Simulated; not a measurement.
# Amorphous P2O5: valence band and core levels

Wanted: XPS lines and valence band of amorphous P2O5, from a random start taken through short hot and cool dynamics.

Calculated with an electronic-structure code; DFT, PBEsol, plane-wave PAW, default files, scalar-relativistic.

## 1. Starting point

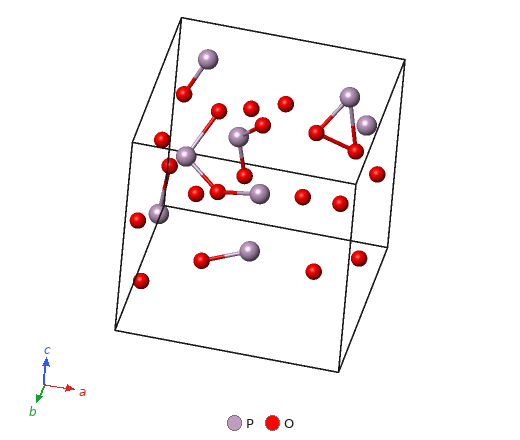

Start, viewed from a free direction; phosphorus pink, oxygen red. Bonds to atoms that aren't drawn are left out.

The cell holds 28 atoms: 8 P and 20 O. Its edges and angles: a = 7.429 Å, b = 7.429 Å, c = 7.429 Å, α = 90.0°, β = 90.0°, γ = 90.0°. How the cell was made: glass; density 2.3 g/cm³; hottest run set to 2200 K; random start, relaxed, three short dynamics runs, relaxed.

## 2. Relaxing the atoms

Random starting positions are first pushed apart, with loose settings.

The input, input.yaml:

```yaml
crystal:
  lattice:
    - [7.4285031049, 0.0, 0.0]
    - [0.0, 7.4285031049, 0.0]
    - [0.0, 0.0, 7.4285031049]
  atoms:
    - { symbol: P, position: [0.9430561056, 0.5113275528, 0.9762437057] }
    - { symbol: P, position: [0.0808360239, 0.607355832, 0.3764865844] }
    - { symbol: P, position: [0.801901207, 0.1745278161, 0.8716352742] }
    - { symbol: P, position: [0.5439414008, 0.9022150797, 0.4771535238] }
    - { symbol: P, position: [0.4304962777, 0.7889467175, 0.9841529999] }
    - { symbol: P, position: [0.1776925858, 0.6088516168, 0.7048647456] }
    - { symbol: P, position: [0.4978675988, 0.493619834, 0.5002261893] }
    - { symbol: P, position: [0.1707298194, 0.2213516599, 0.9625074113] }
    - { symbol: O, position: [0.8842230516, 0.3822918262, 0.7394732431] }
    - { symbol: O, position: [0.0419680372, 0.9150572012, 0.5371708512] }
    - { symbol: O, position: [0.8202678035, 0.2759382576, 0.3761238132] }
    - { symbol: O, position: [0.3480437189, 0.9724396677, 0.4294598829] }
    - { symbol: O, position: [0.4996927405, 0.95597893, 0.9031955884] }
    - { symbol: O, position: [0.3950105103, 0.3073579197, 0.8070479361] }
    - { symbol: O, position: [0.1074715899, 0.3921889137, 0.8764338172] }
    - { symbol: O, position: [0.9176424148, 0.2334762687, 0.0787201505] }
    - { symbol: O, position: [0.7877274985, 0.6217780654, 0.2375048176] }
    - { symbol: O, position: [0.5058931942, 0.0714182221, 0.7000873205] }
    - { symbol: O, position: [0.3354824998, 0.6340865264, 0.5682609351] }
    - { symbol: O, position: [0.6171147571, 0.0633796207, 0.225141601] }
    - { symbol: O, position: [0.0719045608, 0.3832978498, 0.4810084938] }
    - { symbol: O, position: [0.5003297121, 0.597465841, 0.9348783961] }
    - { symbol: O, position: [0.693893127, 0.3226172175, 0.7552872255] }
    - { symbol: O, position: [0.182980806, 0.2848126024, 0.2919408223] }
    - { symbol: O, position: [0.2861330539, 0.5017994027, 0.8984547502] }
    - { symbol: O, position: [0.1129725553, 0.8969057816, 0.9697327317] }
    - { symbol: O, position: [0.084894457, 0.9398241869, 0.2414614868] }
    - { symbol: O, position: [0.9631421219, 0.2320746092, 0.5353848648] }
kpoints:
  mp_grid: { grid: [1, 1, 1] }
scf:
  occupations: { method: fermi_dirac, width: 0.1 }
  n_extra_bands: 20
hamiltonian:
  xc: pbesol
  pseudopotentials: { kind: paw }
output:
  forces: true
basis:
  ecutwfc: 320
relax:
  f_tol: 0.2
  max_steps: 25
```

Run with:

```bash
$ dft run input.yaml --threads 3 --pin off --max-ram 8192MiB --backend cpu --events-out ev --progress --plain --runs-dir out
```

Numbers of over 12 decimals in the logs are rounded to 6 here.

What it wrote:

```text
Warning: basis.ecutwfc = 320 eV is below the records' recommended 420 eV, and the density's cutoff is lower with it unless basis.ecutrho_ratio is high enough to keep the records' density cutoff: compare with a run at a higher cutoff
scf.n_extra_bands = 20 over 80 filled bands (N_el = 160.0): the run solves 100 bands
Engine: dft, x86_64-unknown-linux-gnu
Pseudopotentials: kind: paw
Pseudopotential: P, paw, valence charge 5, recommended cutoff 420 eV (normal), P.paw
Pseudopotential: O, paw, valence charge 6, recommended cutoff 420 eV (normal), O.paw
Functional definition: PBEsol
  exchange = pbesol_x
  correlation = pbesol_c
Crystal: 28 atoms, lattice volume = 409.925 Å³
Basis set: ecut = 320 eV, 5377 PW (Γ), exchange–correlation on 90×90×90 points (8 copies of the dense FFT grid, shifted against one another)
Bands: 100, of which v1, the nominal top of the filled ones, is band 80 counted from 1 (79 counted from 0)
Symmetry: 1 space group operations
Space group: P1 (ITA 1), of the structure as read, at distance tolerance 7.4e-5 Å
k-points: 1
Non-local potential: P, projectors of the file, l = 0: 2, l = 1: 2, l = 2: 2
Non-local potential: O, projectors of the file, l = 0: 2, l = 1: 2, l = 2: 1
PAW form: soft (Blöchl's): semilocal exchange-correlation on the pseudo side does not see the compensation charge
PAW frozen core: P, regenerated for the run's functional, and the local potential with it (the file was generated under x = pbe(κ = 0.804, μ = 0.219515), c = pbe(β = 0.066725))
PAW frozen core: O, regenerated for the run's functional, and the local potential with it (the file was generated under x = pbe(κ = 0.804, μ = 0.219515), c = pbe(β = 0.066725))
PAW one-centre angular grid: P, 110 points (default); XC on 64 Gauss nodes
PAW one-centre angular grid: O, 110 points (default); XC on 64 Gauss nodes
Initial density: superposition of atomic densities (neutral atoms: chi_scale 0, normalization atom), corrected by the library's trained network
Initial wavefunctions: pseudopotential atomic-orbital guess
Functional: x = pbesol(κ = 0.804, μ = 0.123457), c = pbesol(β = 0.046)
SCF iter   1: F=—  HF=-17062.438892 eV  |F-HF|=—  |Δ(HF+E_count)|=         —  Δρ=3.74e-2  dr2=8.03e0  ethr=1.77e-3  ⟨swp⟩=7.0  Hψ=472  notcnv=0
preconditioner: auto → LDOS  [metal: Δε(μ)=0.055 eV  Ē_g=9.396 eV  σ=0.100 eV  W_gap=0.14  n_scr=80 (ndim 8)  ℏωp=22.9 eV  f_vac=0.106  D(μ)=17.54/eV (n_scr^D=146)  β→1.0]
SCF iter   2: F=—  HF=-17062.200963 eV  |F-HF|=—  |Δ(HF+E_count)|=   2.38e-1  Δρ=3.07e-2  dr2=4.41e0  ethr=1.77e-3  ⟨swp⟩=3.0  Hψ=228  notcnv=0
SCF iter   3: F=—  HF=-17061.694137 eV  |F-HF|=—  |Δ(HF+E_count)|=   5.07e-1  Δρ=5.01e-3  dr2=1.18e-1  ethr=1.77e-3  ⟨swp⟩=3.0  Hψ=201  notcnv=0
[...]
relax step   5: F+E_penalty+E_count = -17085.49045442 eV  Δ(F+E_penalty+E_count) = -4.981e0 eV  max|allowed force component| = 4.473e0 eV/Å  Δτ_max = 0.1928 Å  (9 SCF iters, dr2 threshold 1.00e-4 eV, accepted)
relax step  10: F+E_penalty+E_count = -17101.45294978 eV  Δ(F+E_penalty+E_count) = -1.818e0 eV  max|allowed force component| = 2.546e0 eV/Å  Δτ_max = 0.1948 Å  (8 SCF iters, dr2 threshold 1.00e-4 eV, accepted)
relax step  15: F+E_penalty+E_count = -17107.37829303 eV  Δ(F+E_penalty+E_count) = -9.602e-1 eV  max|allowed force component| = 1.641e0 eV/Å  Δτ_max = 0.1955 Å  (9 SCF iters, dr2 threshold 1.00e-4 eV, accepted)
relax step  20: F+E_penalty+E_count = -17114.17514173 eV  Δ(F+E_penalty+E_count) = -1.155e0 eV  max|allowed force component| = 1.476e0 eV/Å  Δτ_max = 0.1952 Å  (8 SCF iters, dr2 threshold 1.00e-4 eV, accepted)
relax step  25: F+E_penalty+E_count = -17118.98663710 eV  Δ(F+E_penalty+E_count) = -6.747e-1 eV  max|allowed force component| = 9.687e-1 eV/Å  Δτ_max = 0.1915 Å  (14 SCF iters, accepted)
Step failed. What follows is not a result of the run: it is the report of the last solve that finished, which converged after 14 SCF iterations.
Free energy (F): -17118.986637 eV
Harris-Foulkes:  -17118.986637 eV  (|F-HF|=1.09e-8)
Internal energy: -17118.958620 eV  (E = F + TS)
E sigma→0 (E₀):  -17118.972628 eV
Entropy (-TS):   -0.028017 eV (-1.001 meV/atom)
Fermi energy:    2.951317 eV
--- Per-component energies (eV) ---
  E_band       = -1004.852827
  E_kinetic    = 4142.920772
  E_local      = -11774.121434  (includes V_loc(G=0)·N_el)
  E_nonlocal   = 1188.117496
  E_hartree    = 4282.572568
  E_xc         = -1951.807993
  E_vxc        = -2362.715959  (∫ρ·V_xc dr)
  E_paw        = -7468.282359  (= ΣΔE_a)
  E_vpaw       = -764.321268  (= ΣTr[D̂ρ^β])
  E_aug_tail   = 0.124921  (compensation charges beyond the density's cutoff)
  E_ewald      = -5539.557118
  E_core_change = 1.074527  (= ΣΔE_core)
  E_smearing   = -0.028017  (= −TS)
  E_closure    = -0.000000  (closes the sum)
  Σ components = -17118.986637   (vs F -17118.986637, Δ=0.00e0)
--- Forces (eV/Å), atoms counted from 1 ---
  atom   1  P      0.09321068     0.42525439    -0.53595398
  atom   2  P     -0.46078303     0.66332987    -0.80434403
  atom   3  P     -0.00234323    -0.20094707    -0.45995011
  atom   4  P     -0.16389498    -0.21947617    -0.79957410
  atom   5  P      0.07695421     0.11496891    -0.55766176
  atom   6  P     -0.16192241     0.40083727     0.91453876
  atom   7  P      0.45034868     0.50077933     0.49953522
  atom   8  P     -0.96874262    -0.14152121    -0.85653031
[...]
atom  25  O      0.20069315     0.06411778    -0.29881567
  atom  26  O     -0.09547916     0.09064644     0.12483355
  atom  27  O      0.06472135     0.09633946    -0.00275460
  atom  28  O      0.47832942    -0.13535794    -0.01456622
  max |Σ_I F_I| component: 3.61e-5 eV/Å
End of that report.
Error: geometry relaxation did not converge after 25 steps: max|allowed force component| = 9.69e-1 eV/Å (threshold 2.0e-1). Raise `relax.max_steps` over both its present limit and 25, loosen `relax.f_tol`, or start from a geometry closer to equilibrium. Where this run's directory can be resumed (`checkpoint.write`), a resume goes on for up to `relax.max_steps` more
```

Elapsed: 35 s, on 3 threads of Intel Xeon at 2.80GHz (Skylake/Cascade Lake), shared host; peak memory 0.41 GiB.

No converged result was reached; the numbers in the log don't describe the system.

The program's message: “Error: geometry relaxation did not converge after 25 steps: max|allowed force component| = 9.69e-1 eV/Å (threshold 2.0e-1). Raise `relax.max_steps` over both its present limit and 25, loosen `relax.f_ …”

(Part 1 of 7 ends here.)

[Logs are printed without paths, hosts, clocks, repeated set-up lines and the standing remarks that a program may print on its own settings, such as how far it seeks lower states.]

[Hosts, paths, dates, database ids (printed as entryN), source tags and the programs' standing remarks are cut or masked in the printed files.]

[Maps of the electrostatic potential energy from the program leave out the sawtooth potential of an applied field or a dipole correction, so their vacuum need not be flat; work functions include it.]
